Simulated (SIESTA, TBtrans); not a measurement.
# 5 atomic layers of GaAs(001), As-terminated, between Ag(100) leads (relaxed at zero bias, lead layers held): electron transport

Which level of theory is enough for the transmission of 5 atomic layers of GaAs(001), As-terminated, between Ag(100) leads (relaxed at zero bias, lead layers held)? The current runs along the third cell vector; the first and last atoms are layers of the leads.

Calculated with SIESTA 5.4.2 and TBtrans 5.4.2; PBE, numerical atomic orbitals (DZP), PseudoDojo norm-conserving files converted to PSML; other levels are named step by step, in the first sound run; inputs show where later runs differ.

### 1. The starting structure

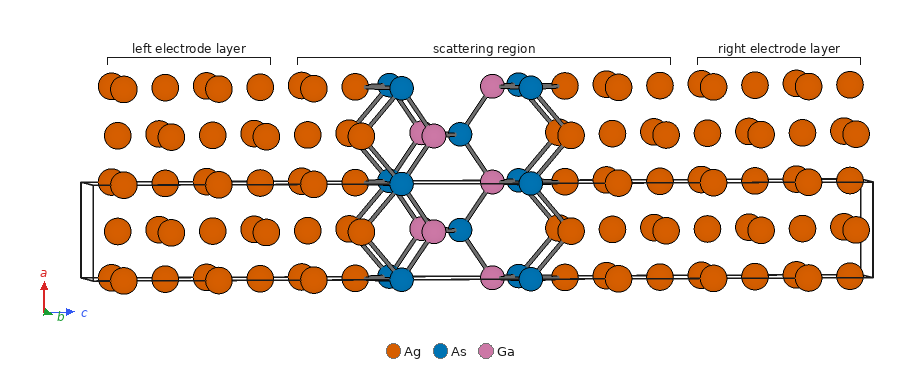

Start, viewed from the side, with the c axis across the page; silver orange, arsenic blue, gallium pink. 2×1×1 cells are drawn. Some periodic images of atoms are drawn too.

The cell holds 31 atoms: 26 Ag, 3 As and 2 Ga. Cell: a = 4.150 Å, b = 4.150 Å, c = 34.060 Å, α = 90.0°, β = 90.0°, γ = 90.0°. Regions: left electrode layer, 8 atoms (8 Ag); scattering region, 15 atoms (10 Ag, 3 As and 2 Ga); right electrode layer, 8 atoms (8 Ag). The structure's axis is c.

### 2. Relaxing the channel

Contact distances set the coupling to the leads, so they are relaxed before any transport step; the lead layers are held so that they stay copies of the electrode cell.

Input file RELAX.fdf:

```
SystemLabel RELAX
NumberOfAtoms 31
NumberOfSpecies 3
%block ChemicalSpeciesLabel
  1 47 Ag
  2 33 As
  3 31 Ga
%endblock ChemicalSpeciesLabel
LatticeConstant 1.0 Ang
%block LatticeVectors
  4.150000 0.000000 0.000000
  0.000000 4.150000 0.000000
  0.000000 0.000000 34.060170
%endblock LatticeVectors
AtomicCoordinatesFormat Ang
%block AtomicCoordinatesAndAtomicSpecies
  0.000000 0.000000 1.037500 1
  2.075000 2.075000 1.037500 1
  2.075000 0.000000 3.112500 1
  0.000000 2.075000 3.112500 1
  0.000000 0.000000 5.187500 1
  2.075000 2.075000 5.187500 1
  2.075000 0.000000 7.262500 1
  0.000000 2.075000 7.262500 1
  0.000000 0.000000 9.337500 1
  2.075000 2.075000 9.337500 1
  2.075000 0.000000 11.412500 1
  0.000000 2.075000 11.412500 1
  0.000000 0.000000 13.171129 2
  2.075000 0.000000 14.581857 3
  2.075000 2.075000 15.992585 2
  0.000000 2.075000 17.403313 3
  0.000000 0.000000 18.814041 2
  2.075000 0.000000 20.572670 1
  0.000000 2.075000 20.572670 1
  0.000000 0.000000 22.647670 1
  2.075000 2.075000 22.647670 1
  2.075000 0.000000 24.722670 1
  0.000000 2.075000 24.722670 1
  0.000000 0.000000 26.797670 1
  2.075000 2.075000 26.797670 1
  2.075000 0.000000 28.872670 1
  0.000000 2.075000 28.872670 1
  0.000000 0.000000 30.947670 1
  2.075000 2.075000 30.947670 1
  2.075000 0.000000 33.022670 1
  0.000000 2.075000 33.022670 1
%endblock AtomicCoordinatesAndAtomicSpecies
XC.Functional GGA
XC.Authors PBE
PAO.BasisSize DZP
PAO.EnergyShift 0.01 Ry
PAO.SplitNorm 0.15
Mesh.Cutoff 200 Ry
ElectronicTemperature 1200 K
Spin non-polarized
MaxSCFIterations 100
SCF.MustConverge false
SCF.DM.Tolerance 0.001
SCF.H.Tolerance 0.01 eV
SCF.Mixer.Method Pulay
SCF.Mixer.Weight 0.1
SCF.Mixer.History 8
WriteMullikenPop 1
%block kgrid.MonkhorstPack
  3 0 0 0.0
  0 3 0 0.0
  0 0 1 0.0
%endblock kgrid.MonkhorstPack
MD.TypeOfRun Broyden
MD.Steps 14
MD.MaxForceTol 0.1 eV/Ang
MD.MaxDispl 0.15 Ang
Geometry.Must.Converge false
WriteForces true
WriteMDXmol true
%block Geometry.Constraints
  atom [1 -- 8]
  atom [24 -- 31]
%endblock Geometry.Constraints
```

Launch:

```bash
$ OMP_NUM_THREADS=1 mpirun -n 4 siesta RELAX.fdf > relax.out
```

What it wrote:

```text
[set-up: chosen lines alone; mixer, timer, moment and ruler lines and repeats of a warning are left out throughout]
                           *  WELCOME TO SIESTA  *
reinit: Reading from file RELAX.fdf
reinit: System Label: RELAX
Semicore shell(s) with  8 electrons included in the valence for Ag
Semicore shell(s) with 10 electrons included in the valence for As
Semicore shell(s) with 10 electrons included in the valence for Ga
%block PAO.Basis                 # Define Basis set
# WARNING: This information might be incomplete!
Ag                    5                    # Species label, number of l-shells
 n=4   0   1                         # n, l, Nzeta
   2.481
   1.000
 n=5   0   2                         # n, l, Nzeta
   6.899      5.057
   1.000      1.000
 n=4   1   1                         # n, l, Nzeta
   2.799
   1.000
 n=5   1   1                         # n, l, Nzeta
   6.899
   1.000
 n=4   2   2                         # n, l, Nzeta
   4.369      2.859
   1.000      1.000
As                    4                    # Species label, number of l-shells
 n=4   0   2                         # n, l, Nzeta
   4.878      3.442
   1.000      1.000
 n=4   1   2                         # n, l, Nzeta
   6.330      4.543
   1.000      1.000
 n=3   2   1                         # n, l, Nzeta
   2.547
   1.000
 n=4   2   1                         # n, l, Nzeta
   6.330
   1.000
Ga                    4                    # Species label, number of l-shells
 n=4   0   2                         # n, l, Nzeta
   5.761      4.135
   1.000      1.000
 n=4   1   2                         # n, l, Nzeta
   7.969      5.866
   1.000      1.000
 n=3   2   1                         # n, l, Nzeta
   3.094
   1.000
 n=4   2   1                         # n, l, Nzeta
   7.969
   1.000
%endblock PAO.Basis
siesta: System type = bulk
initatomlists: Number of atoms, orbitals, and projectors:     31   584   558
redata: Spin configuration                          = none
redata: Mesh Cutoff                                 =   200.0000 Ry
redata: Max. number of SCF Iter                     =      100
Total number of electrons:   565.000000
siesta: k-grid: Number of k-points = 5
  [ 1 -- 8 ]
  [ 24 -- 31 ]
                        Begin Broyden opt. move =      0
Attempting to read DM from file... Failed...
InitMesh: MESH = 36 x 36 x 300 = 388800
InitMesh: Mesh cutoff (required, used) =   200.000   207.975 Ry
[...]
iscf     Eharris(eV)        E_KS(eV)     FreeEng(eV)     dDmax    Ef(eV) dHmax(eV)
   scf:    1  -120639.274250  -121862.601956  -121863.017318  1.365483 -0.548932148.752332
   scf:    2    25949.807747   -75431.292145   -75431.991997 14.240850  1.495662**********
   scf:    3  -120564.135220  -122233.369225  -122233.767185 14.651149 -1.484903 68.565910
   scf:    4  -122349.852605  -122395.331635  -122395.875034  0.212675 -1.481584 25.429995
   scf:    5  -122443.397702  -122429.382591  -122429.959854  0.183459 -1.663605 18.384309
   scf:    6  -122443.091316  -122446.475649  -122446.989013  0.299095 -2.019604 19.523229
   scf:    7  -122444.913985  -122450.526745  -122451.042371  0.039375 -2.046000 13.736554
   scf:    8  -122453.397954  -122457.185929  -122457.698715  0.184747 -2.264131  7.418715
   scf:    9  -122452.442321  -122457.234416  -122457.735139  0.026580 -2.296108  7.409471
   scf:   10  -122458.534898  -122458.509857  -122459.022807  0.014542 -2.324995  0.867506
   scf:   11  -122458.509715  -122458.516228  -122459.029842  0.003334 -2.323957  0.512463
   scf:   12  -122458.531145  -122458.525276  -122459.040146  0.005116 -2.331272  0.486442
[... 48 or more further cycles, with the geometry moves between them ...]
   scf:    3  -125531.898458  -122456.914308  -122457.418657 70.476305 -2.388349  7.786827
   scf:    4  -122457.654508  -122458.143505  -122458.650461  0.009504 -2.387645  4.691900
   scf:    5  -122458.693423  -122458.535877  -122459.044262  0.006807 -2.385168  2.271596
   scf:    6  -122458.660486  -122458.613710  -122459.123524  0.004636 -2.383801  1.475099
   scf:    7  -122458.684385  -122458.657893  -122459.169450  0.002830 -2.383374  0.685458
   scf:    8  -122458.670814  -122458.668785  -122459.181986  0.002967 -2.383612  0.131037
   scf:    9  -122458.663534  -122458.667060  -122459.180261  0.000554 -2.383782  0.318208
   scf:   10  -122458.667746  -122458.668917  -122459.183215  0.001994 -2.384368  0.064677
   scf:   11  -122458.668946  -122458.668949  -122459.183314  0.000507 -2.384424  0.025818
   scf:   12  -122458.668909  -122458.668932  -122459.183338  0.000319 -2.384446  0.012960
   scf:   13  -122458.668888  -122458.668913  -122459.183339  0.000118 -2.384471  0.014748
   scf:   14  -122458.668920  -122458.668918  -122459.183345  0.000107 -2.384472  0.005365
SCF Convergence by DM+H criterion
max |DM_out - DM_in|         :     0.0001070990
max |H_out - H_in|      (eV) :     0.0053652030
SCF cycle converged after 14 iterations
[...]
siesta: E_KS(eV) =          -122458.6689
[...]
Max    0.065742    constrained
[...]
outcoor: Relaxed atomic coordinates (Ang):
[...]
siesta: Final energy (eV):
siesta:  Band Struct. =  -17489.334412
siesta:       Kinetic =   47122.386711
siesta:       Hartree =   64108.867175
siesta:         Edftu =       0.000000
siesta:       Eso     =       0.000000
siesta:    Ext. field =       0.000000
siesta:         Exch. =  -18403.961893
siesta:         Corr. =   -1055.135645
siesta:     Bulk bias =       0.000000
siesta:   Exch.-corr. =  -19459.097539
siesta:  Ion-electron = -177076.040431
siesta:       Ion-ion =  -37154.784835
siesta:       Ekinion =       0.000000
siesta: D3 dispersion =       0.000000
siesta:         Total = -122458.668918
siesta:         Fermi =      -2.384472
[...]
WARNING: BASIS_ENTHALPY and BASIS_HARRIS_ENTHALPY files are deprecated. They will be removed in future releases.
[...]
Mulliken Atomic Populations:
Atom #   charge [q] valence [e]  Species
     1     0.000384   18.999616  Ag
     2    -0.000507   19.000507  Ag
     3    -0.000205   19.000205  Ag
     4    -0.000149   19.000149  Ag
     5     0.001891   18.998109  Ag
     6     0.002109   18.997891  Ag
     7     0.000564   18.999436  Ag
     8    -0.012573   19.012573  Ag
     9     0.007339   18.992661  Ag
    10    -0.011217   19.011217  Ag
    11    -0.012415   19.012415  Ag
    12     0.121988   18.878012  Ag
    13     0.138682   14.861318  As
    14    -0.533139   13.533139  Ga
    15     0.593323   14.406677  As
    16    -0.532313   13.532313  Ga
    17     0.138972   14.861028  As
    18     0.121664   18.878336  Ag
    19    -0.013307   19.013307  Ag
    20     0.009197   18.990803  Ag
    21    -0.010027   19.010027  Ag
    22    -0.013101   19.013101  Ag
    23     0.000354   18.999646  Ag
    24     0.000561   18.999439  Ag
    25     0.000797   18.999203  Ag
    26     0.000244   18.999756  Ag
    27     0.000516   18.999484  Ag
    28     0.000468   18.999532  Ag
    29    -0.000411   19.000411  Ag
    30     0.000158   18.999842  Ag
    31     0.000153   18.999847  Ag
--------------------
 Total     0.000000
[...]
Job completed
Job completed
```

The job ended after 2.7 min (4 MPI ranks of Arm Neoverse V2, shared host; peak memory 1 GiB).

The steps of the relaxation:

```
step  energy less that of the first step (eV)
   1                                   0.0000
   2                                  -0.0207
   3                                  -0.1114
   4                                  -0.1152
```

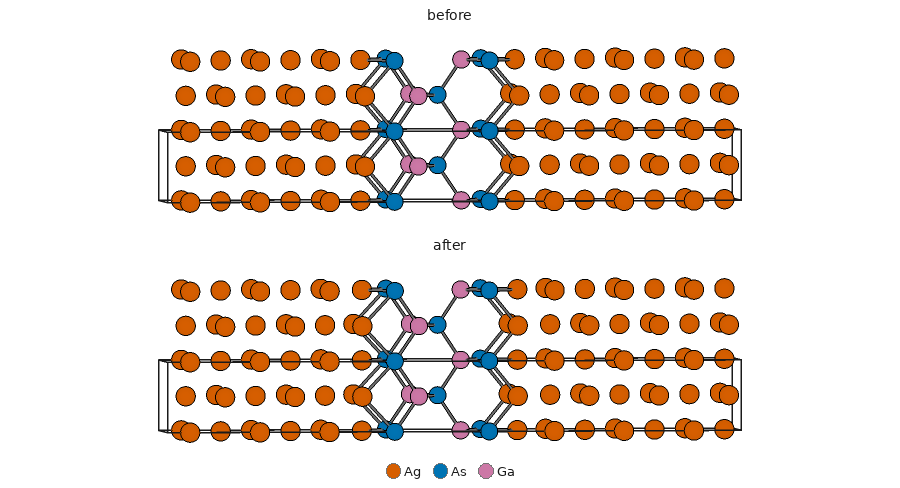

Before and after, at one scale.

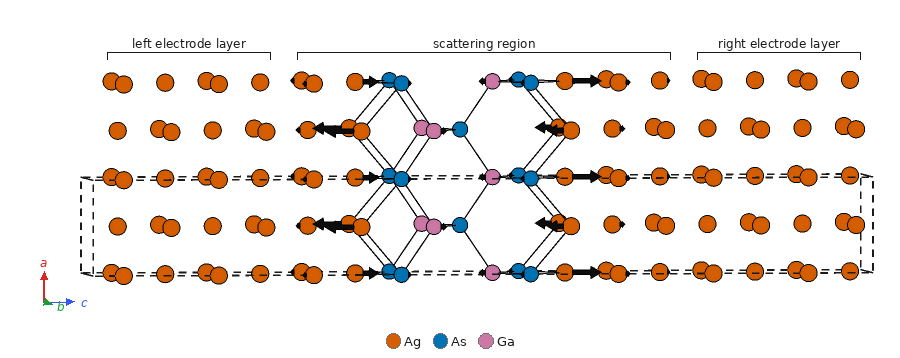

Displacements in the relaxation, exaggerated; the longest in the cell stands for 0.15 Å. 2×1×1 cells are drawn. Some periodic images of atoms are drawn too.

The atoms that moved most (Å):

```
atom     dx     dy      dz  length
Ag19  0.000  0.000   0.153   0.153
Ag11  0.000  0.000  -0.152   0.152
Ag18  0.000  0.000  -0.088   0.088
Ag12  0.000  0.000   0.087   0.087
Ga16  0.000  0.000  -0.037   0.037
Ga14  0.000  0.000   0.035   0.035
Ag21  0.000  0.000   0.028   0.028
Ag10  0.000  0.000  -0.025   0.025
```

The relaxed structure:

```xyz
31
Lattice="4.1500 0.0000 0.0000 0.0000 4.1500 0.0000 0.0000 0.0000 34.0602" Properties=species:S:1:pos:R:3 pbc="T T T"
Ag    0.0000    0.0000    1.0375
Ag    2.0750    2.0750    1.0375
Ag    2.0750    0.0000    3.1125
Ag    0.0000    2.0750    3.1125
Ag    0.0000    0.0000    5.1875
Ag    2.0750    2.0750    5.1875
Ag    2.0750    0.0000    7.2625
Ag    0.0000    2.0750    7.2625
Ag    0.0000    0.0000    9.3158
Ag    2.0750    2.0750    9.3124
Ag    2.0750    0.0000   11.2601
Ag    0.0000    2.0750   11.4994
As    0.0000    0.0000   13.1894
Ga    2.0750    0.0000   14.6166
As    2.0750    2.0750   15.9906
Ga    0.0000    2.0750   17.3663
As    0.0000    0.0000   18.7936
Ag    2.0750    0.0000   20.4850
Ag    0.0000    2.0750   20.7253
Ag    0.0000    0.0000   22.6724
Ag    2.0750    2.0750   22.6760
Ag    2.0750    0.0000   24.7318
Ag    0.0000    2.0750   24.7382
Ag    0.0000    0.0000   26.7977
Ag    2.0750    2.0750   26.7977
Ag    2.0750    0.0000   28.8727
Ag    0.0000    2.0750   28.8727
Ag    0.0000    0.0000   30.9477
Ag    2.0750    2.0750   30.9477
Ag    2.0750    0.0000   33.0227
Ag    0.0000    2.0750   33.0227
```

This step gave:

| Item | Value |
| --- | --- |
| free energy | -122459.1833 eV |
| Fermi energy | -2.384 eV |
| orbitals | 584 |
| largest force component on a free atom | 0.06574 eV/Å |
| geometry steps | 5 |

The path lists 4 of the run's 5 geometries; the energy of the last one is missing from the table. From the first geometry to the last the energy changes by -0.136 eV.

### 3. The electrode

This step: PBE, numerical atomic orbitals (DZP), PseudoDojo norm-conserving files converted to PSML; periodic bulk run (SIESTA 5.4.2).

System of this step: principal layer of the lead. The cell holds 8 atoms: 8 Ag. Its edges and angles: a = 4.150 Å, b = 4.150 Å, c = 8.300 Å, α = 90.0°, β = 90.0°, γ = 90.0°. The structure's axis is c.

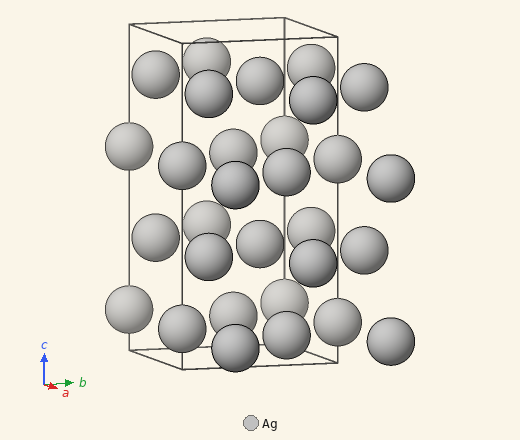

The cell of this step (silver light grey). 2×1×1 cells are drawn. Some periodic images of atoms are drawn too.

First the electrode alone: a periodic run of one principal layer, saved for the self-energies. Its Fermi level is the reference for all that follows.

Input file ELEC.fdf:

```
SystemLabel ELEC
NumberOfAtoms 8
NumberOfSpecies 3
%block ChemicalSpeciesLabel
  1 47 Ag
  2 33 As
  3 31 Ga
%endblock ChemicalSpeciesLabel
LatticeConstant 1.0 Ang
%block LatticeVectors
  4.150000 0.000000 0.000000
  0.000000 4.150000 0.000000
  0.000000 0.000000 8.300000
%endblock LatticeVectors
AtomicCoordinatesFormat Ang
%block AtomicCoordinatesAndAtomicSpecies
  0.000000 0.000000 1.037500 1
  2.075000 2.075000 1.037500 1
  2.075000 0.000000 3.112500 1
  0.000000 2.075000 3.112500 1
  0.000000 0.000000 5.187500 1
  2.075000 2.075000 5.187500 1
  2.075000 0.000000 7.262500 1
  0.000000 2.075000 7.262500 1
%endblock AtomicCoordinatesAndAtomicSpecies
XC.Functional GGA
XC.Authors PBE
PAO.BasisSize DZP
PAO.EnergyShift 0.01 Ry
PAO.SplitNorm 0.15
Mesh.Cutoff 300 Ry
ElectronicTemperature 300 K
Spin non-polarized
MaxSCFIterations 200
SCF.MustConverge true
SCF.DM.Tolerance 0.0001
SCF.H.Tolerance 0.001 eV
SCF.Mixer.Method Pulay
SCF.Mixer.Weight 0.05
SCF.Mixer.History 10
WriteMullikenPop 1
%block kgrid.MonkhorstPack
  6 0 0 0.0
  0 6 0 0.0
  0 0 12 0.0
%endblock kgrid.MonkhorstPack
Diag.ParallelOverK true
TS.HS.Save true
TS.DE.Save true
```

Launch:

```bash
$ OMP_NUM_THREADS=1 mpirun -n 4 siesta ELEC.fdf > periodic.lead.out
```

What it wrote:

```text
[set-up: chosen lines alone; mixer, timer, moment and ruler lines and repeats of a warning are left out throughout]
                           *  WELCOME TO SIESTA  *
reinit: Reading from file ELEC.fdf
reinit: System Label: ELEC
Semicore shell(s) with  8 electrons included in the valence for Ag
Semicore shell(s) with 10 electrons included in the valence for As
Semicore shell(s) with 10 electrons included in the valence for Ga
%block PAO.Basis                 # Define Basis set
# WARNING: This information might be incomplete!
Ag                    5                    # Species label, number of l-shells
 n=4   0   1                         # n, l, Nzeta
   2.481
   1.000
 n=5   0   2                         # n, l, Nzeta
   6.899      5.057
   1.000      1.000
 n=4   1   1                         # n, l, Nzeta
   2.799
   1.000
 n=5   1   1                         # n, l, Nzeta
   6.899
   1.000
 n=4   2   2                         # n, l, Nzeta
   4.369      2.859
   1.000      1.000
As                    4                    # Species label, number of l-shells
 n=4   0   2                         # n, l, Nzeta
   4.878      3.442
   1.000      1.000
 n=4   1   2                         # n, l, Nzeta
   6.330      4.543
   1.000      1.000
 n=3   2   1                         # n, l, Nzeta
   2.547
   1.000
 n=4   2   1                         # n, l, Nzeta
   6.330
   1.000
Ga                    4                    # Species label, number of l-shells
 n=4   0   2                         # n, l, Nzeta
   5.761      4.135
   1.000      1.000
 n=4   1   2                         # n, l, Nzeta
   7.969      5.866
   1.000      1.000
 n=3   2   1                         # n, l, Nzeta
   3.094
   1.000
 n=4   2   1                         # n, l, Nzeta
   7.969
   1.000
%endblock PAO.Basis
siesta: System type = bulk
initatomlists: Number of atoms, orbitals, and projectors:      8   152   144
redata: Spin configuration                          = none
redata: Mesh Cutoff                                 =   300.0000 Ry
redata: Max. number of SCF Iter                     =      200
Total number of electrons:   152.000000
siesta: k-grid: Number of k-points = 240
Attempting to read DM from file... Failed...
InitMesh: MESH = 48 x 48 x 90 = 207360
InitMesh: Mesh cutoff (required, used) =   300.000   324.961 Ry
[...]
iscf     Eharris(eV)        E_KS(eV)     FreeEng(eV)     dDmax    Ef(eV) dHmax(eV)
   scf:    1   -33626.765966   -33702.367965   -33702.377704  1.337438 -0.231572 13.179161
   scf:    2   -33720.193649   -33711.501987   -33711.512047  0.179377 -0.526206 11.363731
   scf:    3   -33748.043763   -33737.054961   -33737.061455  0.850529 -1.933627  0.555335
   scf:    4   -33736.408120   -33736.864621   -33736.870431  0.087527 -2.103785  1.002022
   scf:    5   -33737.217442   -33737.090571   -33737.097038  0.108393 -2.141066  0.178286
   scf:    6   -33737.091818   -33737.094392   -33737.100808  0.011917 -2.100508  0.074583
   scf:    7   -33737.095800   -33737.095522   -33737.101974  0.007305 -2.106330  0.007786
mix: Pulay -- inversion failed, > SVD [rank/size] 3 / 6
   scf:    8   -33737.095524   -33737.095523   -33737.101975  0.000057 -2.106058  0.007202
   scf:    9   -33737.095532   -33737.095528   -33737.101979  0.000145 -2.106015  0.005878
   scf:   10   -33737.095534   -33737.095531   -33737.101982  0.000119 -2.105980  0.004802
   scf:   11   -33737.095535   -33737.095533   -33737.101983  0.000097 -2.105953  0.003923
   scf:   12   -33737.095536   -33737.095535   -33737.101985  0.000100 -2.105977  0.003268
   scf:   13   -33737.095541   -33737.095539   -33737.101987  0.000335 -2.105829  0.000022
   scf:   14   -33737.095539   -33737.095539   -33737.101987  0.000000 -2.105829  0.000021
SCF Convergence by DM+H criterion
max |DM_out - DM_in|         :     0.0000002941
max |H_out - H_in|      (eV) :     0.0000211428
SCF cycle converged after 14 iterations
[...]
siesta: E_KS(eV) =           -33737.0955
[...]
Max    0.000479    constrained
[...]
siesta: Final energy (eV):
siesta:  Band Struct. =   -4818.943454
siesta:       Kinetic =   11528.622797
siesta:       Hartree =    7948.866836
siesta:         Edftu =       0.000000
siesta:       Eso     =       0.000000
siesta:    Ext. field =       0.000000
siesta:         Exch. =   -4763.548441
siesta:         Corr. =    -275.729129
siesta:     Bulk bias =       0.000000
siesta:   Exch.-corr. =   -5039.277570
siesta:  Ion-electron =  -28027.602796
siesta:       Ion-ion =  -20147.704805
siesta:       Ekinion =       0.000000
siesta: D3 dispersion =       0.000000
siesta:         Total =  -33737.095539
siesta:         Fermi =      -2.105829
[...]
WARNING: BASIS_ENTHALPY and BASIS_HARRIS_ENTHALPY files are deprecated. They will be removed in future releases.
[...]
Mulliken Atomic Populations:
Atom #   charge [q] valence [e]  Species
     1    -0.000000   19.000000  Ag
     2     0.000000   19.000000  Ag
     3    -0.000000   19.000000  Ag
     4     0.000000   19.000000  Ag
     5    -0.000000   19.000000  Ag
     6     0.000000   19.000000  Ag
     7    -0.000000   19.000000  Ag
     8     0.000000   19.000000  Ag
--------------------
 Total    -0.000000
[...]
Job completed
Job completed
```

Run time: 23 s. Hardware: 4 MPI ranks; peak memory 0.83 GiB.

Numbers from this step:

```
free energy                                    : -33737.1020 eV
Fermi energy                                   : -2.106 eV
orbitals                                       : 152
largest coupling past the next principal layer : 0 eV
```

SIESTA lists orbital radii in bohr. The longest on the lead's atoms, 6.90 bohr, is 3.65 Å, so two such orbitals overlap up to 7.30 Å; the nearest atoms of layers two apart are 10.58 Å apart. The projectors of the pseudopotentials let the Hamiltonian reach a little farther than the overlap.

The open system couples each principal layer to its neighbours alone. The stored Hamiltonian has no element past the next layer.

(Continued in part 2 of 3.)

[Logs are printed without paths, hosts, clocks, repeated set-up lines and the standing remarks that a program may print on its own settings, such as how far it seeks lower states.]

[Hosts, paths, dates, database ids (printed as entryN), source tags and the programs' standing remarks are cut or masked in the printed files.]

[The hand estimate by Mott's formula is printed only where it lies within 25 % of the full integral.]
